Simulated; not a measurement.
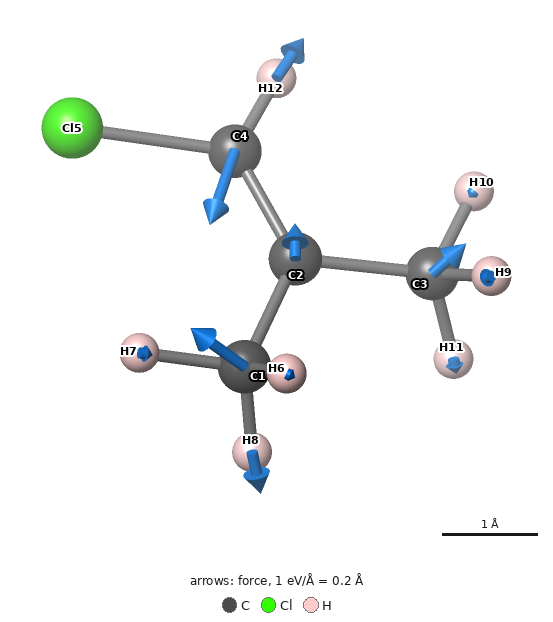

Starting geometry of C₄H₇Cl (coarse preliminary run) with the computed forces as blue arrows. The picture is a ball-and-stick view, seen at a tilt.

The start comes from a force field.

These are results of RKS PBE-D4/def2-SVP, not measurements.

The input:
```yaml
crystal:
  periodic: [false, false, false]
  atoms:
    - {symbol: C, position_ang: [-1.338600, -0.237700, 0.103900]}
    - {symbol: C, position_ang: [0.066000, 0.118600, -0.110600]}
    - {symbol: C, position_ang: [0.979600, -0.743200, 0.666600]}
    - {symbol: C, position_ang: [0.620600, 1.093200, -0.918100]}
    - {symbol: Cl, position_ang: [-0.394300, 2.136600, -1.890200]}
    - {symbol: H, position_ang: [-1.654700, -0.055500, 1.145700]}
    - {symbol: H, position_ang: [-2.028800, 0.449000, -0.486100]}
    - {symbol: H, position_ang: [-1.552500, -1.211900, -0.204400]}
    - {symbol: H, position_ang: [0.822000, -0.620600, 1.794800]}
    - {symbol: H, position_ang: [2.063600, -0.482000, 0.528400]}
    - {symbol: H, position_ang: [0.871400, -1.796300, 0.427200]}
    - {symbol: H, position_ang: [1.622600, 1.294400, -1.023200]}
basis:
  gaussian: {orbitals: def2-SVP}
hamiltonian: {xc: pbe, dispersion: d4}
relax: {f_tol: 0.03, max_steps: 200}
```

Command:
```bash
dft run in.yaml --threads 4 --pin off --events-out ev --progress --plain --max-ram 10444MiB
```

Q: What follows when this structure is relaxed?

A: It isn't relaxed: the largest force vector, on C4, is 4.80 eV/Å. The final displacements follow the starting forces only in part (cosine between the two patterns 0.58). The largest move after the best rigid fit is that of C1, 0.077 Å. Largest moves by element: C 0.077 Å, H 0.066 Å, Cl 0.024 Å. Among the contacts that change: C4–H12 1.027 → 1.101 Å, C1–H8 1.044 → 1.111 Å, C1–C2 1.465 → 1.502 Å, C3–H9 1.146 → 1.112 Å. Among the angles between lasting bonds that change: H6–C1–H7 102.5° → 108.6°, C1–C2–C4 129.9° → 123.9°, H6–C1–H8 112.0° → 106.4°. Over 4 accepted moves (5 points after the start) the energy falls by 9.27 kcal/mol. The largest force component goes from 4.5 to 0.022 eV/Å. The line search rejected the trial step at point 4 of the run, counted from 0.

Run time: the run behind this (12 atoms in its input) took 7 s on 4 threads of Arm Neoverse V2. The host was shared, so the time is rough. The program was a development build.
